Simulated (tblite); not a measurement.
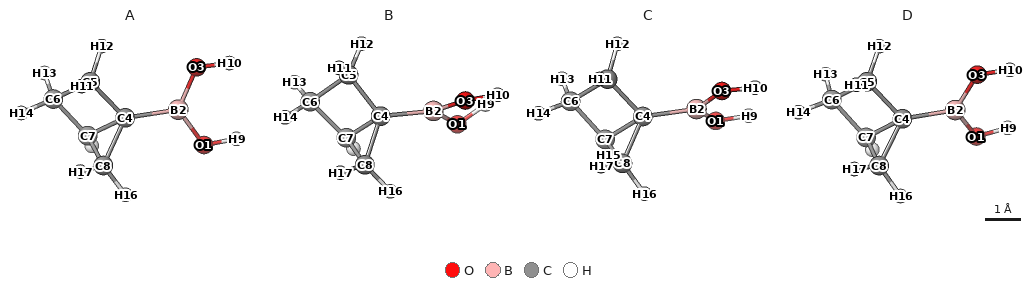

4 geometries from one relaxation of C5H9BO2, in shuffled order. Style: ball-and-stick. Shown face on.

All numbers below come from tblite 0.8.0, GFN2-xTB geometry optimisation, gas phase. 

Put them in the order of the run, from the start to the converged end.

B, C, D, A. They are steps 0, 40, 64, 107, at +1.287 eV, +0.100 eV, +0.047 eV relative to the last. Over 107 geometry steps the energy falls by 1.287 eV. The atom that moves furthest after the best rigid fit is O3 (1.30 Å). By element the largest moves are O 1.30 Å, H 1.17 Å, C 0.35 Å, B 0.12 Å. Near-neighbour distances that change, for instance: B2–O3 1.491 → 1.360 Å, O1–B2 1.460 → 1.361 Å, C4–C7 1.472 → 1.530 Å, O3–H10 0.991 → 0.958 Å. Bond angles that change, for instance: C5–C4–C8 121.8° → 107.5°, B2–O1–H9 106.5° → 116.8°, B2–C4–C8 114.9° → 123.8°. Groups turn about B2–C4 by about 65°, O1–B2 by about 30°.

The GFN2-xTB geometry optimisation behind this (17 atoms in its input) needed 0.48 s of wall time on one thread of Arm Neoverse V2, with a peak memory of 0.18 GiB. The host was shared with other jobs, which can slow a run.
